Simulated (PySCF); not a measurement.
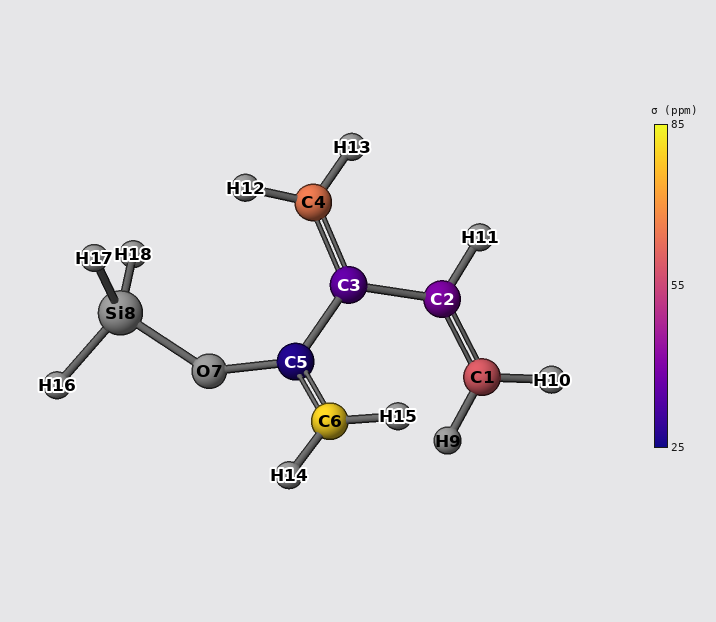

Atoms are coloured by their isotropic NMR shieldings (C only, the others grey). Geometry: an image of a reaction path computed with GFN2-xTB, not a minimum. Method: GIAO PBE0/pcSseg-1 NMR shielding, non-relativistic, gas phase (PySCF 2.14.0).

Give the isotropic NMR shieldings of the C atoms atom by atom.

```json
{"atom": "C1", "σ (ppm)": "59.6"}
{"atom": "C2", "σ (ppm)": "40.6"}
{"atom": "C3", "σ (ppm)": "36.1"}
{"atom": "C4", "σ (ppm)": "65.5"}
{"atom": "C5", "σ (ppm)": "26.9"}
{"atom": "C6", "σ (ppm)": "80.0"}
```

The PBE0/pcSseg-1 NMR shielding run behind this (18 atoms in its input) took 41 s of wall time on one thread of Intel Xeon Platinum 8488C, with a peak memory of 0.93 GiB. The host was shared with other jobs.
